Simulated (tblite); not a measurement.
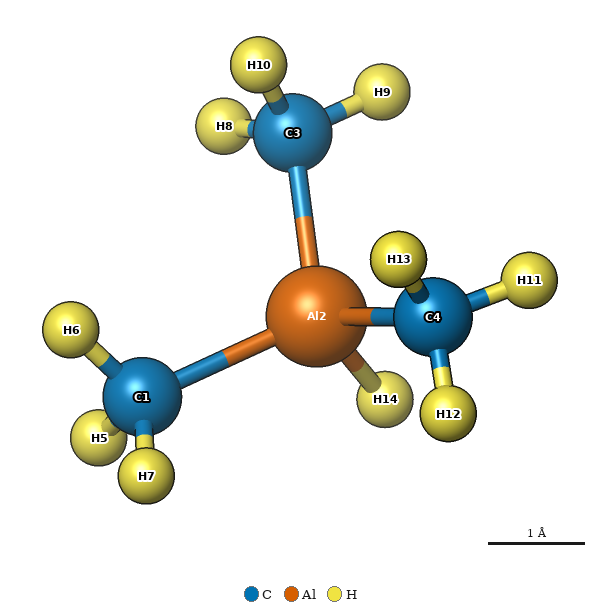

Fig. 1: The structure (ball-and-stick view, seen at a tilt; atoms are numbered from 1 in the order of the input). Sticks mark near contacts. Bond lengths as drawn: Al–C 2.05 Å, Al–H 1.62 Å and C–H 1.10 Å.

**Run report: C3H10Al (charge −1), frequency calculation**

- system: C3H10Al, charge −1
- method: GFN2-xTB harmonic vibrations, gas phase (tblite 0.8.0)

### Input file
```
{"job": {"kind": "ir", "xc": "GFN2-xTB", "basis": "xTB"}, "charge": -1, "multiplicity": 1}
C     -1.365865     1.384282     0.100529
Al     0.034066     0.038547    -0.555919
C      1.864678     0.482891     0.247298
C     -0.498079    -1.878025    -0.067135
H     -1.364763     2.290407    -0.521700
H     -1.214746     1.739374     1.129442
H     -2.399017     1.012294     0.067137
H      2.157804     1.530734     0.092879
H      2.671677    -0.111697    -0.202570
H      1.945820     0.313222     1.330253
H      0.204580    -2.620888    -0.469646
H     -1.480335    -2.162045    -0.469662
H     -0.553657    -2.084610     1.010949
H      0.140373     0.144816    -2.167608
```

The first line tells a small driver script what to run in tblite; the rest is the geometry in Å.

Run on 1 CPU thread, shared host.

Run as:
```bash
OMP_NUM_THREADS=1 python <driver script> task.json out
```

### The program's output
```
mode    cm-1     km/mol
  1      17.8      0.52
  2      51.5      0.07
  3      67.3      0.05
  4     125.1      0.12
  5     129.0      0.15
  6     157.0      0.74
  7     373.6      8.78
  8     379.0      7.22
  9     438.3      0.04
 10     458.1      2.20
 11     475.2      3.47
 12     476.6      4.41
 13     535.8      0.34
 14     540.8      0.20
 15     602.1    253.81
 16     694.4    712.45
 17     698.8    713.56
 18    1339.8     21.13
 19    1344.2      0.50
 20    1344.7      0.41
 21    1417.2    582.00
 22    1522.4      1.33
 23    1524.5      8.93
 24    1524.9      6.91
 25    1527.4      7.91
 26    1528.0     10.22
 27    1532.3     16.03
 28    2859.6     12.13
 29    2860.7     20.62
 30    2862.0     20.46
 31    2870.8    297.99
 32    2871.3    327.28
 33    2873.0    398.01
 34    2893.7    121.87
 35    2894.4    124.72
 36    2897.1      5.74
ZPE 279.378  H(298)-E 307.829  G(298)-E 192.524 kJ/mol  S 386.73 J/(mol K)
```

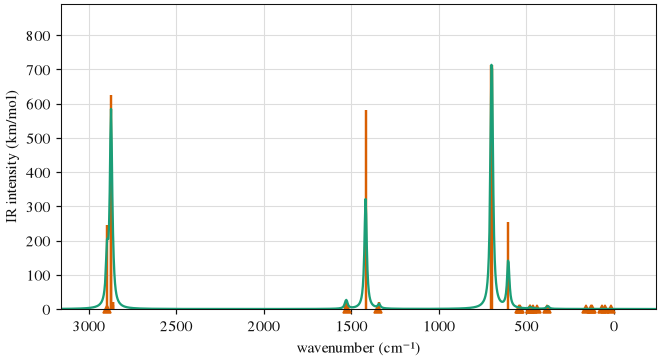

Fig. 2: Harmonic infrared spectrum, unscaled: sticks (degenerate modes added up, dark ones marked on the axis) with a Lorentzian envelope of 16 cm⁻¹ full width, scaled to the tallest stick. 36 modes from 18 to 2897 cm⁻¹, none imaginary. The strongest line is at 699 cm⁻¹ (714 km/mol).

### Key numbers

```csv
quantity,value
outcome,converged
total energy,−347.1415 eV
zero-point energy,66.7730 kcal/mol
peak memory,0.42 GiB
```

The GFN2-xTB harmonic vibrations run behind this (14 atoms in its input) took 0.37 s on one thread of Arm Neoverse V1. The machine was shared with other jobs.
